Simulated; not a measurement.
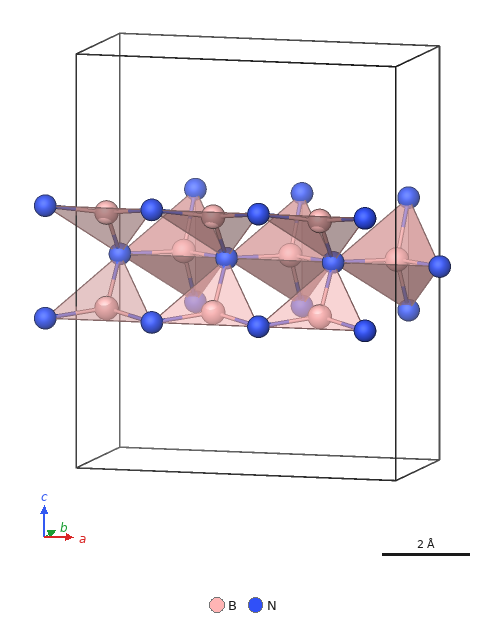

*The input geometry (polyhedral view of the 3 × 1 repeat of the cell, with the vacuum cut short, seen slightly off an axis; polyhedra are completed across the faces of the cell).*

## BN: single-point calculation

BN (slab, 6 atoms in the cell), computed with DFT, r2SCAN, plane waves, PAW, no spin polarisation.

## Input
```yaml
crystal:
  lattice:
    - [2.552373742, 0.0, 0.0]
    - [0.0, 3.6096015622, 0.0]
    - [0.0, 0.0, 18.5524]
  atoms:
    - { symbol: B, position: [0.25, 0.0846806285, 0.4402066334] }
    - { symbol: "N", position: [0.75, 0.9018224584, 0.4295712033] }
    - { symbol: B, position: [0.75, 0.6336902252, 0.4999998838] }
    - { symbol: "N", position: [0.25, 0.3933019833, 0.5000001409] }
    - { symbol: B, position: [0.25, 0.0846812052, 0.5597931079] }
    - { symbol: "N", position: [0.75, 0.9018234995, 0.5704290307] }
  periodic: [true, true, false]
kpoints:
  mp_grid: { grid: [10, 7, 1] }
scf:
  occupations: { method: cold, width: 0.15 }
hamiltonian:
  xc: r2scan
  pseudopotentials: { kind: paw }
output:
  forces: true
  stress: true
  eigenvalues: true
```

Run on 2 threads of Intel Xeon @ 2.90GHz (Ice Lake), 32 GiB of memory available, shared host.

Launch command:
```bash
dft run input.yaml --threads 2 --pin off --max-ram 4096MiB --backend cpu --events-out ev --progress --plain --runs-dir out
```

## Output
```
Warning: crystal.periodic: the lattice vector that does not repeat stood 0.000° off the slab's normal, 18.552 Å along it as the deck builds it. The run solves the slab on a vector along the normal, 29.027 Å long, with every atom where it was (on the deck's vector they left 15.94 Å outside them, and the widest stretch free of ions among them is 1.11 Å). A fractional position that the run reports is one of the run's cell, which starts as this one, and not of the deck's: it goes into a deck with that cell's vectors. The slab on that cell runs as it stands in a deck that lists each atom with its symbol and moment, types crystal.periodic and leaves out crystal.checkpoint, crystal.saddle_side, crystal.structure_sha256, crystal.space_group, crystal.setting, crystal.reduce_to_primitive, crystal.supercell, crystal.defects and each atom's wyckoff. Where those keys changed the vectors of the plane, lay the indices of each lattice_plane and lattice_line anew on these rows. Along the normal they count this vector already. An outside_sphere can name other atoms there (type this run's as sites). In the order of the run's atom list the slab is: crystal.lattice: [[2.552373742, 0.0, 0.0], [0.0, 3.6096015622, 0.0], [0.0, 0.0, 29.02650151411152]]; position: [0.24999999999999997, 0.08468062849999998, 0.2813597615792501]; position: [0.7499999999999999, 0.9018224583999999, 0.27456208555579564]; position: [0.7499999999999999, 0.6336902251999998, 0.3195768473751962]; position: [0.24999999999999997, 0.39330198329999994, 0.31957701170164937]; position: [0.24999999999999997, 0.08468120519999998, 0.3577939163613963]; position: [0.7499999999999999, 0.9018234994999998, 0.36459190729594926];
Warning: the atoms were moved onto the symmetric positions of the space group found under crystal.symmetry.tolerance 1.0e-5 (fractional; no operation is sought that the atoms, as they stand in a round, miss by more than twice it, and no atom is moved by as much as it), and the run uses the moved positions. Before a round's move an operation carried an atom to 5.74e-6 Å from where it should land, the largest such distance. Atom 1 (counting from 0) moved farthest, by 2.87e-6 Å; the longest move in fractions of the cell, of whichever atom, is 0.05 of the tolerance, in 1 round. To run the atoms as typed, lower crystal.symmetry.tolerance until the operations that they miss are no longer found, or set crystal.symmetry.detect: false (a key that needs symmetry detection or time reversal refuses this as the deck is read). The cell that the run holds for the slab and the positions used, fractions of it, in the order of the run's atom list, to be typed as slab_cell_height_set says: crystal.lattice: [[2.552373742, 0.0, 0.0], [0.0, 3.6096015622, 0.0], [0.0, 0.0, 29.02650151411152]]; position: [0.24999999999999997, 0.08468091684999998, 0.2813598442537997]; position: [0.7499999999999999, 0.9018229789499999, 0.27456201077479603]; position: [0.7499999999999999, 0.6336902251999998, 0.31957692164487284]; position: [0.24999999999999997, 0.39330198329999994, 0.31957692164487284]; position: [0.24999999999999997, 0.08468091684999998, 0.3577939990359459]; position: [0.7499999999999999, 0.9018229789499999, 0.36459183251494964];
crystal.periodic: the lattice vector that does not repeat stood 0.000° off the slab's normal, 18.552 Å along it as the deck builds it. The run solves the slab on a vector along the normal, 29.027 Å long, with every atom where it was (on the deck's vector they left 15.94 Å outside them, and the widest stretch free of ions among them is 1.11 Å). A fractional position that the run reports is one of the run's cell, which starts as this one, and not of the deck's: it goes into a deck with that cell's vectors. The slab on that cell runs as it stands in a deck that lists each atom with its symbol and moment, types crystal.periodic and leaves out crystal.checkpoint, crystal.saddle_side, crystal.structure_sha256, crystal.space_group, crystal.setting, crystal.reduce_to_primitive, crystal.supercell, crystal.defects and each atom's wyckoff. Where those keys changed the vectors of the plane, lay the indices of each lattice_plane and lattice_line anew on these rows. Along the normal they count this vector already. An outside_sphere can name other atoms there (type this run's as sites). In the order of the run's atom list the slab is: crystal.lattice: [[2.552373742, 0.0, 0.0], [0.0, 3.6096015622, 0.0], [0.0, 0.0, 29.02650151411152]]; position: [0.24999999999999997, 0.08468062849999998, 0.2813597615792501]; position: [0.7499999999999999, 0.9018224583999999, 0.27456208555579564]; position: [0.7499999999999999, 0.6336902251999998, 0.3195768473751962]; position: [0.24999999999999997, 0.39330198329999994, 0.31957701170164937]; position: [0.24999999999999997, 0.08468120519999998, 0.3577939163613963]; position: [0.7499999999999999, 0.9018234994999998, 0.36459190729594926];
Engine: dft, x86_64-unknown-linux-gnu
Pseudopotentials: kind: paw
Pseudopotential: B, paw, valence charge 3, recommended cutoff 500 eV (meta_gga), B.paw
Pseudopotential: N, paw, valence charge 5, recommended cutoff 500 eV (meta_gga), N.paw
Functional definition: r2SCAN
  parameter k0 = 0.174
  parameter k1 = 0.065
  parameter a1 = 4.9479
  exchange = r2scan_x(k0 = k0, k1 = k1, a1 = a1)
  correlation = r2scan_c
Crystal: 6 atoms, lattice volume = 267.423 Å³
Basis set: ecut = 500 eV, 6813 PW (Γ), exchange–correlation on 80×108×864 points (64 copies of the dense FFT grid, shifted against one another)
Bands: 18, of which v1, the nominal top of the filled ones, is band 12 counted from 1 (11 counted from 0)
Symmetry: 4 space group operations
Space group: Pmm2 (ITA 25), of the structure as read, at distance tolerance 6.4e-5 Å
k-points: 24 of 70 (time reversal used)
Non-local potential: B, projectors of the file, l = 0: 2, l = 1: 2, l = 2: 1
Non-local potential: N, projectors of the file, l = 0: 2, l = 1: 2, l = 2: 1
PAW form: soft (Blöchl's): semilocal exchange-correlation on the pseudo side does not see the compensation charge
PAW frozen core: B, regenerated for the run's functional (the file was generated under x = pbe(κ = 0.804, μ = 0.2195149727645171), c = pbe(β = 0.06672455060314922))
PAW frozen core: N, regenerated for the run's functional (the file was generated under x = pbe(κ = 0.804, μ = 0.2195149727645171), c = pbe(β = 0.06672455060314922))
PAW one-centre angular grid: B, 302 points (default); XC on 160 Gauss nodes
PAW one-centre angular grid: N, 302 points (default); XC on 160 Gauss nodes
Initial density: superposition of atomic densities (neutral atoms: chi_scale 0, normalization atom), corrected by the library's trained network
Initial wavefunctions: pseudopotential atomic-orbital guess
Functional: x = r2scan, c = r2scan; τ floored in thin density (d = 2e-4 eV/Å³)
SCF iter   1: F=—  HF=-1628.137408 eV  |F-HF|=—  |Δ(HF+E_count)|=         —  Δρ=9.10e-3  dr2=2.54e-1  dr2_τ=9.12e-1  ethr=1.77e-3  ⟨swp⟩=10.5  Hψ=3784  notcnv=0
preconditioner: auto → Resta (q_TF=auto, 1.826 Å⁻¹)  ε∞=1.5  [insulator: Δε(μ)=1.324 eV  Ē_g=15.373 eV  σ=0.150 eV  W_gap=1.00  n_scr=26 (ndim 8)  ℏωp=11.1 eV  f_vac=0.791  D(μ)=0.00/eV (n_scr^D=0)  ε∞_Penn≈1.5  vacuum switching on, ρ_ref=1.7e-2 e/Å³]
SCF iter   2: F=—  HF=-1628.296801 eV  |F-HF|=—  |Δ(HF+E_count)|=   1.59e-1  S|Δr|=   2.78e-7  Δρ=4.15e-3  dr2=2.53e-2  dr2_τ=5.96e-3  ethr=1.06e-3  ⟨swp⟩=2.2  Hψ=1034  notcnv=0  defer=31
SCF iter   3: F=—  HF=-1628.293100 eV  |F-HF|=—  |Δ(HF+E_count)|=   3.70e-3  S|Δr|=   1.25e-7  Δρ=1.79e-3  dr2=5.57e-3  dr2_τ=6.33e-4  ethr=1.05e-4  ⟨swp⟩=3.5  Hψ=980  notcnv=0  defer=31
SCF iter   4: F=—  HF=-1628.293153 eV  |F-HF|=—  |Δ(HF+E_count)|=   5.26e-5  S|Δr|=   1.05e-7  Δρ=4.10e-4  dr2=3.25e-4  dr2_τ=8.73e-5  ethr=2.32e-5  ⟨swp⟩=2.9  Hψ=891  notcnv=0  defer=31
SCF iter   5: F=—  HF=-1628.293168 eV  |F-HF|=—  |Δ(HF+E_count)|=   1.57e-5  S|Δr|=   9.16e-9  Δρ=1.05e-4  dr2=1.48e-5  dr2_τ=1.94e-6  ethr=1.35e-6  ⟨swp⟩=2.7  Hψ=826  notcnv=0  defer=31
SCF iter   6: F=—  HF=-1628.293238 eV  |F-HF|=—  |Δ(HF+E_count)|=   6.96e-5  S|Δr|=   2.10e-8  Δρ=3.26e-5  dr2=2.43e-6  dr2_τ=2.66e-7  ethr=6.18e-8  ⟨swp⟩=3.2  Hψ=963  notcnv=0  defer=31
SCF iter   7: F=-1628.293238 eV  HF=-1628.293238 eV  |F-HF|=2.02e-8  |Δ(HF+E_count)|=   4.20e-7  S|Δr|=   1.67e-9  Δρ=5.78e-6  dr2=7.27e-8  dr2_τ=6.02e-9  ethr=4.17e-10  ⟨swp⟩=19.0  Hψ=4062  notcnv=0
SCF 1 converged in 7 iterations: F = -1628.293238 eV  dr2 = 7.27e-8
  greatest PAW one-centre occupation: 0.800 electrons in one spin orbital (limit 2), on the N atom at site 5 (counted from 0), in its partial waves of l = 0
```

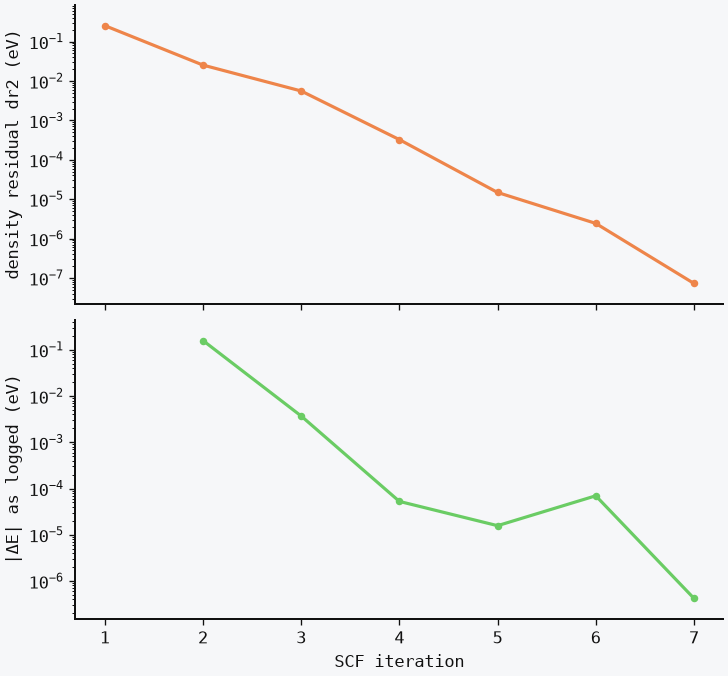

*Convergence of the self-consistent field: density residual dr2 and size of the energy change against the SCF iteration.*

The residual falls at every step.

```
SCF converged after 7 iterations
Stability not checked: this state was not tested for a lower state beside it, because cold or Methfessel-Paxton smearing, or corrected tetrahedra, fill the levels in a way that the test cannot read (fill_not_monotonic; see scf.lower_state_search)
Free energy (F): -1628.293238 eV
F+E_penalty+E_count: -1628.293238 eV  (lagrangian_ev)
Harris-Foulkes:  -1628.293238 eV  (|F-HF|=2.02e-8)
Internal energy: -1628.293238 eV  (E = F + TS)
E sigma→0 (E₀):  -1628.293238 eV
Fermi energy:    -5.841897 eV
Step filling:    the computed levels leave a gap of 1.1235 eV = 7.5 smearing widths at the electron count; against every level under it full and every level over it empty, smearing changes F+E_penalty+E_count by -4.58e-9 meV and its σ→0 estimate by -9.71e-7 meV
--- Per-component energies (eV) ---
  E_band       = -349.530323
  E_kinetic    = 546.147583
  E_local      = -34610.503502  (includes V_loc(G=0)·N_el)
  E_nonlocal   = 169.590196
  E_hartree    = 16985.311160
  E_xc         = -272.598278
  E_vxc        = -378.106609  (∫ρ·V_xc dr)
  E_paw        = -628.037415  (= ΣΔE_a)
  E_vpaw       = -68.913925  (= ΣTr[D̂ρ^β])
  E_aug_tail   = 0.000054  (compensation charges beyond the density's cutoff)
  E_vtau       = 21.620395  (kinetic-family band-sum trace: ∫τ·v_τ [+ j·A + Jᵃ·Aᵃ] dr)
  E_vnet       = -0.000045  (what level offsets or electrons beyond the count give E_band)
  E_ewald      = 16181.940983
  E_core_change = -0.144020  (= ΣΔE_core)
  E_smearing   = 0.000000  (= −TS)
  E_closure    = -0.000000  (closes the sum)
  E_count      = 0.000000  (occupations off the electron count; not in F)
  Σ components = -1628.293238   (vs F -1628.293238, Δ=0.00e0)
--- Forces (eV/Å), atoms counted from 1 ---
  atom   1  B      0.00000000     0.00004513    -0.00049469
  atom   2  N      0.00000000    -0.00100962     0.00001365
  atom   3  B      0.00000000    -0.00103708     0.00000000
  atom   4  N      0.00000000     0.00275098     0.00000000
  atom   5  B      0.00000000     0.00004513     0.00049469
  atom   6  N      0.00000000    -0.00100962    -0.00001365
  max |Σ_I F_I| component: 2.15e-4 eV/Å
--- 2D stress c σ (N/m, compression-positive) ---
       -6.447843      -0.000000       0.000000
       -0.000000      -1.386824      -0.000000
        0.000000       0.000000       0.000000
  P = ½ c Tr σ = -3.9173 N/m
--- Band table (eV; the first three rows and the last of 24) ---
  k-point 0: bands = ["-27.2437", "-23.6149", "-22.3246", "-15.4784", "-13.1216", "-12.7728", "-12.0534", "-11.4006", "-10.2400", "-8.3318", "-8.1457", "-6.9844", "-2.2685", "-0.6345 (-0.6349°)", "-0.2879 (-0.2915°)", "0.3463", "0.4399", "1.1234"]
  k-point 1: bands = ["-27.0844", "-23.5556", "-22.7210", "-15.4806", "-13.6456", "-12.6011", "-11.9180", "-10.7057", "-10.2271", "-8.5610", "-7.7874", "-7.3807", "-2.0809", "-0.4056 (-0.4059°)", "-0.3805 (-0.3809°)", "0.5241", "0.5835", "1.2587"]
  k-point 2: bands = ["-26.6189", "-23.6586", "-23.4146", "-15.3916", "-14.7550", "-11.5923", "-11.5330", "-10.1979", "-9.9943", "-9.1486", "-8.0400", "-7.0166", "-1.9911", "-0.7541 (-0.7541°)", "0.3152 (0.3148°)", "1.1036", "1.2602", "1.8653"]
  k-point 23: bands = ["-23.6216", "-23.0906", "-21.7705", "-17.7114", "-16.5148", "-14.9206", "-11.9964", "-11.7783", "-11.2037", "-10.7676", "-7.7164", "-6.5985", "-3.6546", "-1.1133", "2.5850", "4.3169", "4.7914", "4.8063"]
  ° read free of the cell's end (the report's vacuum.weakly_bound_levels)
```

## Key numbers

- outcome: converged
- electrons treated: 24
- free energy: −1628.2932 eV
- Fermi energy: −5.842 eV
- gap on the k-point mesh: 1.12 eV
- largest force (length of the vector): 0.003 eV/Å
- wall time: 12 s (CPU time 23 s)
- peak memory: 0.92 GiB

## Notes

Settings chosen away from the usual ones: scf.occupations.method = "cold", scf.occupations.width = 0.15. The program warns: the structure was made exactly symmetric.
